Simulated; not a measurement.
## Run report: SiH$_{3}$Cl$_{2}$, geometry relaxation

- system: SiH$_{3}$Cl$_{2}$, multiplicity 2
- method: UKS PBE/6-31G*

The input holds or restrains some coordinates. It belongs to a series of runs on one base structure; here: pulled along the bonds that form and break, towards end A. Figures and captions count atoms from 1; the log counts them from 0 in places.

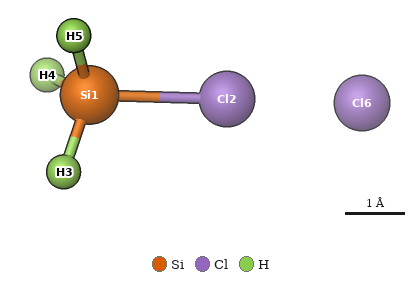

**Figure 1.** The input geometry (ball-and-stick view, seen at a tilt; atoms are numbered from 1 in the order of the input). Bond lengths as drawn: Cl–Si 2.38 Å and H–Si 1.46 Å.

Input file:
```yaml
crystal:
  periodic: [false, false, false]
  atoms:
    - { symbol: Si, position_ang: [0.0, 0.0, 0.0] }
    - { symbol: Cl, position_ang: [0.0, 0.0, 2.38] }
    - { symbol: H, position_ang: [1.3768, 0.0, -0.4862] }
    - { symbol: H, position_ang: [-0.6877, 1.1914, -0.4862] }
    - { symbol: H, position_ang: [-0.6877, -1.1914, -0.4862] }
    - { symbol: Cl, position_ang: [0.0, 0.0, 4.72] }
magnetization:
  spin_polarized: true
  initial_magnetization: 1
basis:
  gaussian: { orbitals: "6-31G*" }
hamiltonian:
  xc: pbe
relax:
  f_tol: 0.15
  max_steps: 25
  restrain:
    - { distance: [1, 5], at: 3.24, k: 30.0 }
    - { distance: [0, 1], at: 2.13, k: 30.0 }
```

Command:
```bash
dft run input.yaml --threads 1 --pin off --max-ram 2048MiB --backend cpu --events-out ev --progress --plain --runs-dir out
```

Log:
```
The last accepted step is kept in [file] (removed where the run ends without a failure and the disk answers)
Engine: dft, aarch64-unknown-linux-gnu
Functional definition: PBE
  parameter kappa = 0.804
  parameter beta = 0.06672455060314922
  exchange = pbe_x(kappa = kappa, mu = beta*pi^2/3)
  correlation = pbe_c(beta = beta)
796 factors; their error is unknown
mean field evaluation 1: about -32953.6171 eV, gradient 9.3e0 eV
mean field evaluation 2: about -32953.6175 eV, gradient 9.9e0 eV
mean field evaluation 4: about -32954.2711 eV, gradient 6.6e-1 eV
mean field evaluation 8: about -32954.2284 eV, gradient 7.9e-2 eV
mean field evaluation 16: about -32954.2284 eV, gradient 2.2e-5 eV
mean field evaluation 32: about -32954.2284 eV, gradient 3.2e-5 eV
mean field -32954.22844578 eV, -1211.0455582042 hartree, gradient 2.2e-5 eV, S^2 0.752843; 6 other end points of the search recorded, 0 dependent functions left out
the calculation of the forces begins
reference -32954.22848083 eV, -1211.0455594921 hartree; 26, 25 occupied and 37, 38 virtual orbitals, 796 factors
relax step   1: F+E_penalty+E_count = -32954.22844578 eV  Δ(F+E_penalty+E_count) = +0.000e0 eV  max|allowed force component| = 2.909e0 eV/Å  E_restraint = 13.08750000 eV  max|allowed force component, restraints' pulls added| = 3.741e1 eV/Å  Δτ_max = 0.0000 Å  (163 SCF iters, accepted)
  distance Cl 1 - Cl 5 = 2.3400 Å
  distance Si 0 - Cl 1 = 2.3800 Å
these checks for a lower state are left out or cut short: starts, cluster_reference, orbital_swaps, neighbouring_geometries, increment
796 factors; their error is unknown
mean field evaluation 64: about -32954.8143 eV, gradient 9.5e-6 eV
mean field -32954.81430385 eV, -1211.0670880911 hartree, gradient 9.5e-6 eV, S^2 0.751482; 0 other end points of the search recorded, 0 dependent functions left out
the calculation of the forces begins
reference -32954.81433817 eV, -1211.0670893522 hartree; 26, 25 occupied and 37, 38 virtual orbitals, 796 factors
relax step   2: F+E_penalty+E_count = -32954.81430385 eV  Δ(F+E_penalty+E_count) = -5.859e-1 eV  max|allowed force component| = 1.348e0 eV/Å  E_restraint = 4.17552456 eV  max|allowed force component, restraints' pulls added| = 1.849e1 eV/Å  Δτ_max = 0.1950 Å  (40 SCF iters, accepted)
  distance Cl 1 - Cl 5 = 2.7144 Å
  distance Si 0 - Cl 1 = 2.1758 Å
these checks for a lower state are left out or cut short: starts, cluster_reference, orbital_swaps, neighbouring_geometries, increment
796 factors; their error is unknown
mean field -32954.91493929 eV, -1211.0707863754 hartree, gradient 9.3e-6 eV, S^2 0.751438; 0 other end points of the search recorded, 0 dependent functions left out
the calculation of the forces begins
reference -32954.91497449 eV, -1211.0707876687 hartree; 26, 25 occupied and 37, 38 virtual orbitals, 796 factors
relax step   3: F+E_penalty+E_count = -32954.91493929 eV  Δ(F+E_penalty+E_count) = -1.006e-1 eV  max|allowed force component| = 4.470e-1 eV/Å  E_restraint = 0.56873614 eV  max|allowed force component, restraints' pulls added| = 5.512e0 eV/Å  Δτ_max = 0.1949 Å  (48 SCF iters, accepted)
  distance Cl 1 - Cl 5 = 3.0568 Å
  distance Si 0 - Cl 1 = 2.0641 Å
these checks for a lower state are left out or cut short: starts, cluster_reference, orbital_swaps, neighbouring_geometries, increment
796 factors; their error is unknown
mean field -32954.92092964 eV, -1211.0710065165 hartree, gradient 1.5e-7 eV, S^2 0.751453; 0 other end points of the search recorded, 0 dependent functions left out
the calculation of the forces begins
reference -32954.92096581 eV, -1211.0710078459 hartree; 26, 25 occupied and 37, 38 virtual orbitals, 796 factors
relax step   4: F+E_penalty+E_count = -32954.92092964 eV  Δ(F+E_penalty+E_count) = -5.990e-3 eV  max|allowed force component| = 5.006e-1 eV/Å  E_restraint = 0.00173100 eV  max|allowed force component, restraints' pulls added| = 1.897e-1 eV/Å  Δτ_max = 0.1800 Å  (95 SCF iters, accepted)
  distance Cl 1 - Cl 5 = 3.2372 Å
  distance Si 0 - Cl 1 = 2.1196 Å
these checks for a lower state are left out or cut short: starts, cluster_reference, orbital_swaps, neighbouring_geometries, increment
796 factors; their error is unknown
mean field evaluation 96: about -32954.9705 eV, gradient 9.0e-4 eV
mean field -32954.92486115 eV, -1211.0711509971 hartree, gradient 2.2e-7 eV, S^2 0.751455; 0 other end points of the search recorded, 0 dependent functions left out
the calculation of the forces begins
reference -32954.92489725 eV, -1211.0711523235 hartree; 26, 25 occupied and 37, 38 virtual orbitals, 796 factors
relax step   5: F+E_penalty+E_count = -32954.92486115 eV  Δ(F+E_penalty+E_count) = -3.932e-3 eV  max|allowed force component| = 3.905e-1 eV/Å  E_restraint = 0.00334250 eV  max|allowed force component, restraints' pulls added| = 7.482e-2 eV/Å  Δτ_max = 0.0145 Å  (90 SCF iters, accepted)
  distance Cl 1 - Cl 5 = 3.2386 Å
  distance Si 0 - Cl 1 = 2.1151 Å
796 factors; their error is unknown
mean field evaluation 128: about -32954.9249 eV, gradient 1.4e-4 eV
mean field evaluation 160: about -32954.9249 eV, gradient 2.3e-6 eV
mean field evaluation 192: about -32954.8744 eV, gradient 1.1e0 eV
mean field evaluation 224: about -32954.9148 eV, gradient 1.1e0 eV
mean field evaluation 256: about -32954.8634 eV, gradient 2.4e-1 eV
```

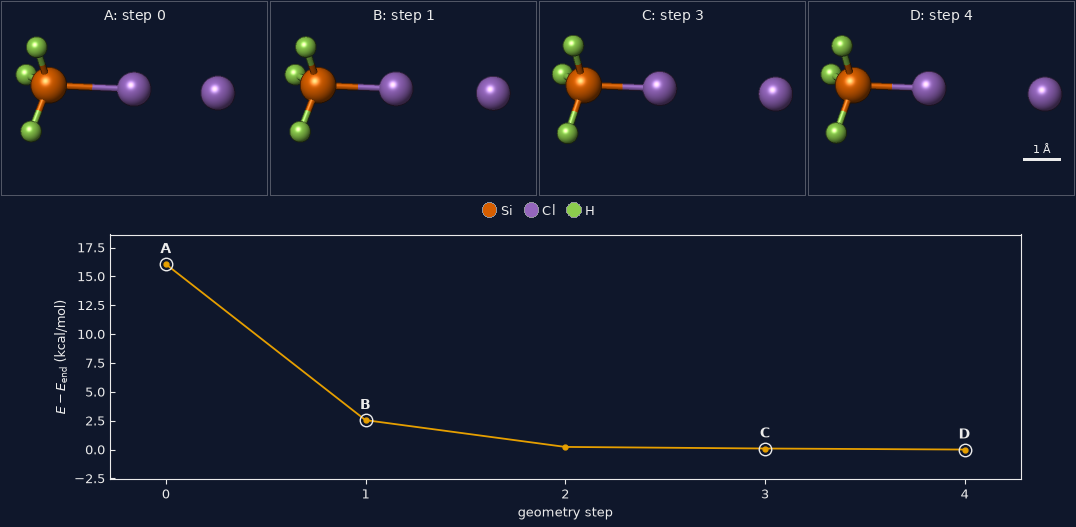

**Figure 2.** Frames of the restrained relaxation (ball-and-stick view, seen at a tilt) above the curves, on which the letters mark them (the first geometry is step 0 here and step 1 in the log).

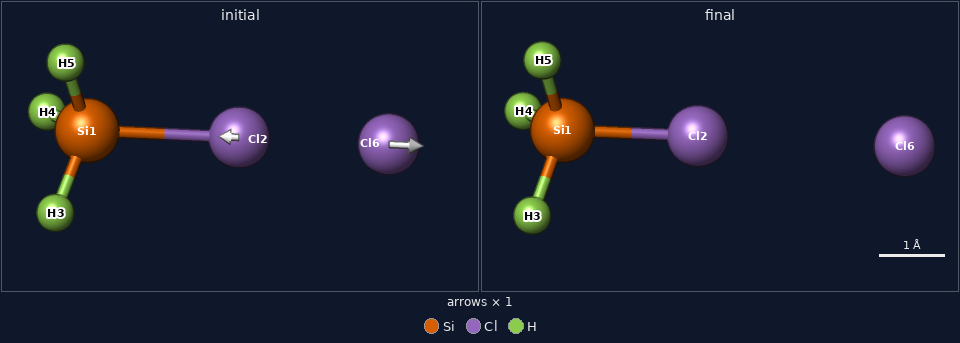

**Figure 3.** Before (left) and after (right) the restrained relaxation, at one scale (ball-and-stick view, seen at a tilt). The white arrows give the displacements, at true length. Cl6 moves most after the best rigid fit: 0.56 Å. By element the largest moves are Cl 0.56 Å, Si 0.07 Å, H 0.07 Å. Among the contacts that change: Si1–Cl2 2.380 → 2.115 Å, Si1–H3 1.460 → 1.495 Å. Over 4 geometry steps the energy falls by 16.1 kcal/mol. The largest force component goes from 2.9 to 0.39 eV/Å. (Atoms are counted from 1 in the order of the input.)

```
mean field -32954.92486115 eV, -1211.0711509971 hartree, gradient 2.2e-7 eV, S^2 0.751455; 12 other end points of the search recorded, 0 dependent functions left out
the calculation of the forces begins
reference -32954.92489725 eV, -1211.0711523235 hartree; 26, 25 occupied and 37, 38 virtual orbitals, 796 factors
Total energy: -32954.92489725 eV, -1211.0711523235 hartree
Atom 0 at     0.000260     0.000000    -0.070952 Å, force     0.002245    -0.000000     0.370935 eV/Å
Atom 1 at    -0.006432     0.000000     2.044179 Å, force    -0.005228    -0.000000    -0.390538 eV/Å
Atom 2 at     1.421541    -0.000000    -0.535356 Å, force    -0.016952     0.000000     0.020050 eV/Å
Atom 3 at    -0.708939     1.230122    -0.539601 Å, force     0.008623    -0.014671     0.019624 eV/Å
Atom 4 at    -0.708939    -1.230122    -0.539601 Å, force     0.008623     0.014671     0.019624 eV/Å
Atom 5 at     0.003910    -0.000000     5.282730 Å, force     0.002690     0.000000    -0.039695 eV/Å
Dipole moment:     0.000934     0.000000    -0.540802 e Å
```

Trajectory as extended XYZ (Å, eV, eV/Å), 5 frames, from step=1 to step=5:
```
6
Properties=species:S:1:pos:R:3:forces:R:3 step=1 energy=-32954.22845
Si    0.0000    0.0000    0.0000    0.0218   0.0000   1.5500
Cl    0.0000    0.0000    2.3800   -0.0001   0.0000  -2.9094
H     1.3768    0.0000   -0.4862    0.7082   0.0000   0.0673
H    -0.6877    1.1914   -0.4862   -0.3649   0.6321   0.0602
H    -0.6877   -1.1914   -0.4862   -0.3649  -0.6321   0.0602
Cl    0.0000    0.0000    4.7200   -0.0001   0.0000   1.1718
6
Properties=species:S:1:pos:R:3:forces:R:3 step=2 energy=-32954.81430
Si    0.0001    0.0000    0.0092    0.0134   0.0000   0.9700
Cl    0.0000    0.0000    2.1850   -0.0001   0.0000  -1.3482
H     1.3837    0.0000   -0.4840    0.5127   0.0000   0.0318
H    -0.6912    1.1975   -0.4841   -0.2630   0.4560   0.0273
H    -0.6912   -1.1975   -0.4841   -0.2630  -0.4560   0.0273
Cl    0.0000    0.0000    4.8994    0.0000   0.0000   0.2918
6
Properties=species:S:1:pos:R:3:forces:R:3 step=3 energy=-32954.91494
Si    0.0003    0.0000   -0.0266    0.0051   0.0000  -0.0578
Cl    0.0000    0.0000    2.0375   -0.0001   0.0000   0.4470
H     1.3990    0.0000   -0.4878    0.3858   0.0000  -0.1336
H    -0.6990    1.2110   -0.4880   -0.1954   0.3394  -0.1355
H    -0.6990   -1.2110   -0.4880   -0.1954  -0.3394  -0.1355
Cl    0.0000    0.0000    5.0943    0.0000   0.0000   0.0156
6
Properties=species:S:1:pos:R:3:forces:R:3 step=4 energy=-32954.92093
Si    0.0003    0.0000   -0.0826   -0.0028   0.0000   0.5006
Cl   -0.0037    0.0000    2.0371   -0.0036   0.0000  -0.4039
H     1.4321    0.0000   -0.5269   -0.1079   0.0000  -0.0191
H    -0.7149    1.2394   -0.5302    0.0564  -0.0960  -0.0170
H    -0.7149   -1.2394   -0.5302    0.0564   0.0960  -0.0170
Cl    0.0025    0.0000    5.2742    0.0016   0.0000  -0.0434
6
Properties=species:S:1:pos:R:3:forces:R:3 step=5 energy=-32954.92486
Si    0.0003    0.0000   -0.0710    0.0022   0.0000   0.3709
Cl   -0.0064    0.0000    2.0442   -0.0052   0.0000  -0.3905
H     1.4215    0.0000   -0.5354   -0.0170   0.0000   0.0200
H    -0.7089    1.2301   -0.5396    0.0086  -0.0147   0.0196
H    -0.7089   -1.2301   -0.5396    0.0086   0.0147   0.0196
Cl    0.0039    0.0000    5.2827    0.0027   0.0000  -0.0397
```

Summary:

- outcome: converged under the restraints of the input
- total energy: −32954.9249 eV
- mean-field energy: −32954.9249 eV
- ⟨S²⟩: 0.751
- largest force (length of the vector) at the end, held atoms and coordinates included: 0.391 eV/Å
- hardware: 1 thread of Arm Neoverse V2, 24 GiB of memory available, shared host
- wall time: 54 s
- peak memory: 0.15 GiB
